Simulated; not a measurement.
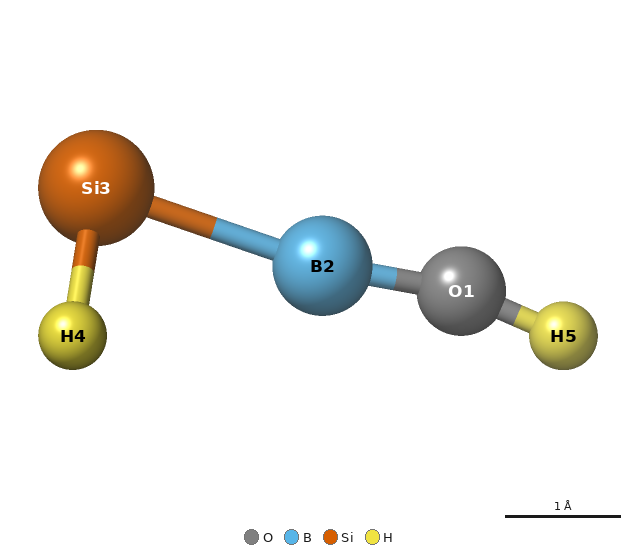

Numbered structure. State: charge +1, singlet. Computed geometry: PBE-D4/def2-SVP optimisation. No frequency run is at hand to confirm it as a minimum.

Estimate the angles B2–O1–H5, O1–B2–Si3, B2–Si3–H4.

```
    angle  degrees
 B2–O1–H5    164.4
O1–B2–Si3    169.8
B2–Si3–H4     83.6
```

Timing: the calculation behind this (5 atoms in its input) took 11 s on 2 threads of Arm Neoverse V2. The host was shared, so the time is rough. The program was a development build.
